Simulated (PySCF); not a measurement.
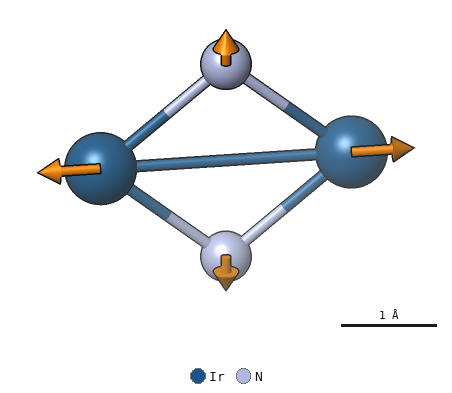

This is a relaxation of Ir₂N₂. The starting structure is drawn; orange arrows show the displacements, 10 times their true length. The two geometries are superimposed by the best rigid fit.

The picture is a ball-and-stick view, seen at a tilt.

Method: RKS PBE0, Ir def2-SVP with ECP60, N def2-SVP; non-relativistic Hamiltonian with scalar-relativistic core potentials; density fitting (PySCF).

Input
```
mol = gto.M(atom='''
Ir     0.00000     0.00000     1.33330
Ir    -0.00000    -0.00000    -1.33330
N      1.14020    -0.00000    -0.00000
N     -1.14020     0.00000     0.00000''',
    basis={'Ir': 'def2-SVP', 'N': 'def2-SVP'},
    ecp={'Ir': 'def2-SVP'},
    charge=0, spin=0)
mf = dft.RKS(mol, xc='PBE0')
mf.grids.atom_grid = (50, 194)  # f atoms: at least (60, 302), unpruned
mf = mf.density_fit()  # Ir def2-universal-JKFIT, N def2-universal-JKFIT
mf.conv_tol = 1e-08; mf.max_cycle = 55
mf.kernel(dm0)
# quasi-Newton relaxation in Cartesian coordinates to a largest gradient under 0.00045 Eh/bohr, steps kept in the point group
```

Run as
```bash
OMP_NUM_THREADS=2 python run.py
```

> Which element moves most?

Iridium: up to 0.068 Å, against 0.042 Å for nitrogen.

> Describe the change and its energy.

The energy falls by 0.524 eV in 4 geometry steps. Largest force component: 5.9 eV/Å at the start, 0.0027 eV/Å at the end. The largest moves after the best rigid fit, 0.068 Å, are those of Ir1 and Ir2. By element the largest moves are Ir 0.068 Å, N 0.042 Å. Among the contacts that change: Ir1–Ir2 2.667 → 2.803 Å, Ir1–N3 1.754 → 1.834 Å.

Timing: the PySCF run behind this (4 atoms in its input) took 14 s (wall time) on 2 threads of Arm Neoverse V1. The host was shared with other jobs, which can slow a run.
